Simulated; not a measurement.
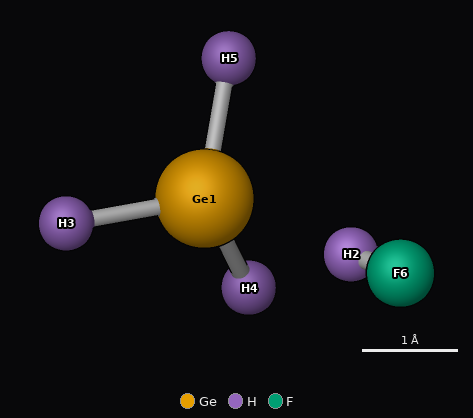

Figure 1. The starting structure (ball-and-stick view, seen at a tilt; atoms are numbered from 1 in the order of the input). Sticks mark near contacts. Bond lengths as drawn: F–H 0.93 Å and Ge–H 1.54 Å.

## Geometry relaxation of GeH₄F

GeH₄F, multiplicity 2, computed with UKS r2SCAN-D4/def2-SVPD.

It belongs to a series of runs on one base structure; here: end point B relaxed. Figures and captions count atoms from 1; the log counts them from 0 in places.

Input
```yaml
crystal:
  periodic: [false, false, false]
  atoms:
    - { symbol: Ge, position_ang: [0.000334, 0.0, -0.307288] }
    - { symbol: H, position_ang: [0.000226, -1.0e-06, 2.440614] }
    - { symbol: H, position_ang: [1.472093, 0.0, -0.743601] }
    - { symbol: H, position_ang: [-0.735329, 1.274799, -0.743342] }
    - { symbol: H, position_ang: [-0.735329, -1.274799, -0.743341] }
    - { symbol: F, position_ang: [-0.000395, 0.0, 3.368358] }
magnetization:
  spin_polarized: true
  initial_magnetization: 1
basis:
  gaussian: { orbitals: def2-SVPD }
hamiltonian:
  xc: r2scan
  dispersion: d4
relax:
  f_tol: 0.03
  max_steps: 50
```

Machine: 4 threads of Arm Neoverse V1, 24 GiB of memory available, shared host.

Launch command:
```bash
dft run input.yaml --threads 4 --pin off --max-ram 5120MiB --backend cpu --events-out ev --progress --plain --runs-dir out
```

The program's output
```
The last accepted step is kept in [file] (removed where the run ends without a failure and the disk answers)
Engine: dft, aarch64-unknown-linux-gnu
Functional definition: r2SCAN
  parameter k0 = 0.174
  parameter k1 = 0.065
  parameter a1 = 4.9479
  exchange = r2scan_x(k0 = k0, k1 = k1, a1 = a1)
  correlation = r2scan_c
850 factors; their error is unknown
mean field evaluation 1: about -59286.5401 eV, gradient 2.5e1 eV
mean field evaluation 2: about -59283.1063 eV, gradient 4.3e1 eV
mean field evaluation 4: about -59288.4911 eV, gradient 1.2e0 eV
mean field evaluation 8: about -59288.4719 eV, gradient 8.1e-2 eV
mean field evaluation 16: about -59288.4720 eV, gradient 2.6e-5 eV
mean field -59288.47198449 eV, -2178.8111582603 hartree, gradient 2.6e-5 eV, S^2 0.753507; 0 other end points of the search recorded, 0 dependent functions left out
the calculation of the forces begins
reference -59288.47200017 eV, -2178.8111588364 hartree; 23, 22 occupied and 70, 71 virtual orbitals, 850 factors
relax step   1: F+E_penalty+E_count = -59288.48453185 eV  Δ(F+E_penalty+E_count) = +0.000e0 eV  max|allowed force component| = 2.626e-1 eV/Å  Δτ_max = 0.0000 Å  (31 SCF iters, accepted)
these checks for a lower state are left out or cut short: starts, cluster_reference, orbital_swaps, neighbouring_geometries, increment
850 factors; their error is unknown
mean field -59288.47615505 eV, -2178.8113115256 hartree, gradient 2.4e-5 eV, S^2 0.753550; 0 other end points of the search recorded, 0 dependent functions left out
the calculation of the forces begins
reference -59288.47617003 eV, -2178.8113120760 hartree; 23, 22 occupied and 70, 71 virtual orbitals, 850 factors
relax step   2: F+E_penalty+E_count = -59288.48920806 eV  Δ(F+E_penalty+E_count) = -4.676e-3 eV  max|allowed force component| = 3.958e-1 eV/Å  Δτ_max = 0.1937 Å  (33 SCF iters, accepted)
these checks for a lower state are left out or cut short: starts, cluster_reference, orbital_swaps, neighbouring_geometries, increment
850 factors; their error is unknown
mean field evaluation 32: about -59288.4768 eV, gradient 2.0e-5 eV
mean field -59288.47678562 eV, -2178.8113346984 hartree, gradient 2.0e-5 eV, S^2 0.753612; 0 other end points of the search recorded, 0 dependent functions left out
the calculation of the forces begins
reference -59288.47680081 eV, -2178.8113352568 hartree; 23, 22 occupied and 70, 71 virtual orbitals, 850 factors
relax step   3: F+E_penalty+E_count = -59288.48971322 eV  Δ(F+E_penalty+E_count) = -5.052e-4 eV  max|allowed force component| = 5.221e-1 eV/Å  Δτ_max = 0.0541 Å  (32 SCF iters, accepted)
these checks for a lower state are left out or cut short: starts, cluster_reference, orbital_swaps, neighbouring_geometries, increment
850 factors; their error is unknown
mean field -59288.47961200 eV, -2178.8114385661 hartree, gradient 2.2e-5 eV, S^2 0.753599; 0 other end points of the search recorded, 0 dependent functions left out
the calculation of the forces begins
reference -59288.47962720 eV, -2178.8114391247 hartree; 23, 22 occupied and 70, 71 virtual orbitals, 850 factors
relax step   4: F+E_penalty+E_count = -59288.49253546 eV  Δ(F+E_penalty+E_count) = -2.822e-3 eV  max|allowed force component| = 2.910e-2 eV/Å  Δτ_max = 0.0086 Å  (32 SCF iters, accepted)
```

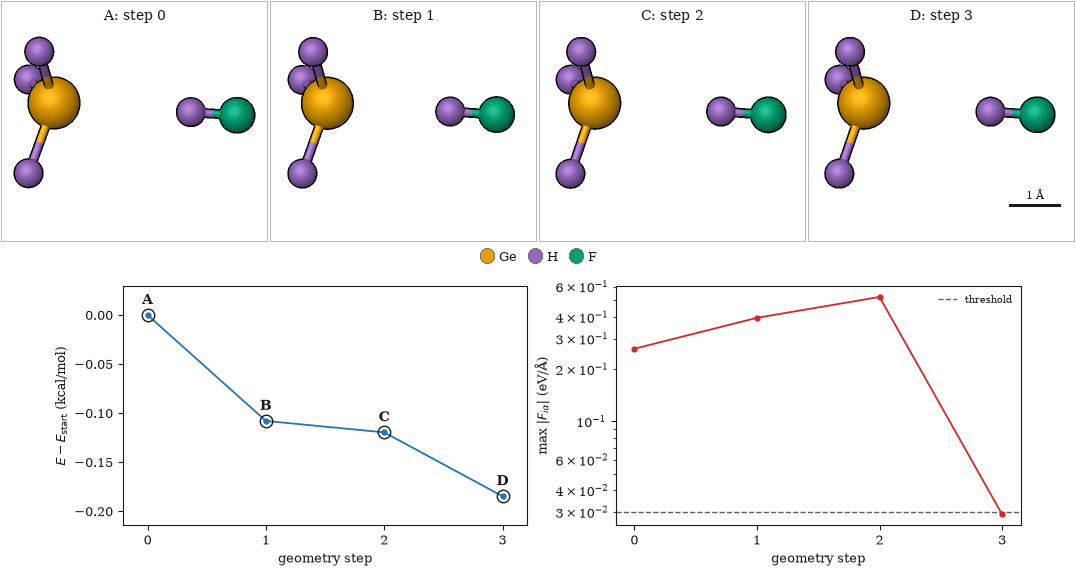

Figure 2. Frames of the relaxation (ball-and-stick view, seen at a tilt) above the curves, on which the letters mark them (the first geometry is step 0 here and step 1 in the log).

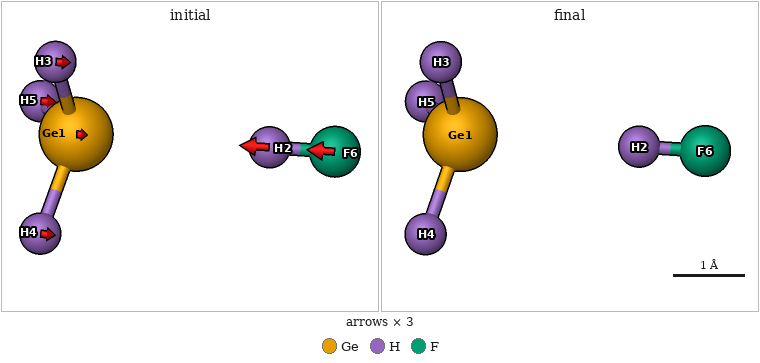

Figure 3. Before (left) and after (right) the relaxation, at one scale (ball-and-stick view, seen at a tilt). The red arrows give the displacements, magnified 3 times. H2 moves most after the best rigid fit: 0.15 Å. By element the largest moves are H 0.15 Å, F 0.14 Å, Ge 0.06 Å. Distances before and after: H2–F6 0.928 → 0.936 Å. After 3 geometry steps the energy has fallen by 0.18 kcal/mol. Largest force component: 0.26 eV/Å at the start, 0.029 eV/Å at the end. (Atoms are counted from 1 in the order of the input.)

```
850 factors; their error is unknown
mean field -59288.47961200 eV, -2178.8114385661 hartree, gradient 2.2e-5 eV, S^2 0.753599; 1 other end points of the search recorded, 0 dependent functions left out
the calculation of the forces begins
reference -59288.47962720 eV, -2178.8114391247 hartree; 23, 22 occupied and 70, 71 virtual orbitals, 850 factors
Total energy: -59288.49255066 eV, -2178.8119140531 hartree
Atom 0 at     0.000511    -0.000000    -0.249455 Å, force    -0.000020     0.000000    -0.029104 eV/Å
Atom 1 at    -0.000779     0.000002     2.292970 Å, force     0.000730    -0.000000     0.006324 eV/Å
Atom 2 at     1.475466    -0.000000    -0.667272 Å, force    -0.026637    -0.000000     0.010110 eV/Å
Atom 3 at    -0.737014     1.277367    -0.667111 Å, force     0.013175    -0.022836     0.009757 eV/Å
Atom 4 at    -0.737014    -1.277368    -0.667110 Å, force     0.013175     0.022836     0.009757 eV/Å
Atom 5 at     0.000430    -0.000002     3.229378 Å, force    -0.000422     0.000000    -0.006843 eV/Å
Dipole moment:    -0.000286     0.000000    -0.580007 e Å
```

Trajectory as extended XYZ (Å, eV, eV/Å), 4 frames, from step=1 to step=4
```
6
Properties=species:S:1:pos:R:3:forces:R:3 step=1 energy=-59288.48453
Ge    0.0003    0.0000   -0.3073    0.0011   0.0000  -0.0520
H     0.0002    0.0000    2.4406    0.0000   0.0000  -0.2626
H     1.4721    0.0000   -0.7436   -0.0362   0.0000   0.0350
H    -0.7353    1.2748   -0.7433    0.0176  -0.0321   0.0347
H    -0.7353   -1.2748   -0.7433    0.0176   0.0321   0.0347
F    -0.0004    0.0000    3.3684    0.0000   0.0000   0.2103
6
Properties=species:S:1:pos:R:3:forces:R:3 step=2 energy=-59288.48921
Ge    0.0005    0.0000   -0.2172   -0.0003   0.0000  -0.1277
H    -0.0007    0.0000    2.2469    0.0002   0.0000  -0.3440
H     1.4725    0.0000   -0.6454   -0.0139   0.0000   0.0255
H    -0.7356    1.2747   -0.6453    0.0070  -0.0116   0.0252
H    -0.7356   -1.2747   -0.6453    0.0070   0.0116   0.0252
F     0.0004    0.0000    3.1778    0.0001   0.0000   0.3958
6
Properties=species:S:1:pos:R:3:forces:R:3 step=3 energy=-59288.48971
Ge    0.0003    0.0000   -0.2513    0.0003   0.0000  -0.0063
H     0.0021    0.0000    2.2849   -0.0038   0.0000   0.5086
H     1.4766    0.0000   -0.6646   -0.0338   0.0000   0.0062
H    -0.7379    1.2785   -0.6647    0.0171  -0.0292   0.0068
H    -0.7379   -1.2785   -0.6647    0.0171   0.0292   0.0068
F    -0.0016    0.0000    3.2319    0.0031   0.0000  -0.5221
6
Properties=species:S:1:pos:R:3:forces:R:3 step=4 energy=-59288.49253
Ge    0.0005    0.0000   -0.2495    0.0000   0.0000  -0.0291
H    -0.0008    0.0000    2.2930    0.0007   0.0000   0.0063
H     1.4755    0.0000   -0.6673   -0.0266   0.0000   0.0101
H    -0.7370    1.2774   -0.6671    0.0132  -0.0228   0.0098
H    -0.7370   -1.2774   -0.6671    0.0132   0.0228   0.0098
F     0.0004    0.0000    3.2294   -0.0004   0.0000  -0.0068
```

Results in brief

| quantity | value |
| --- | --- |
| outcome | converged |
| total energy | −59288.4926 eV |
| mean-field energy | −59288.4796 eV |
| ⟨S²⟩ | 0.754 |
| largest force (length of the vector) at the end | 0.029 eV/Å |
| wall time | 10 s (CPU time 37 s) |
| peak memory | 0.22 GiB |
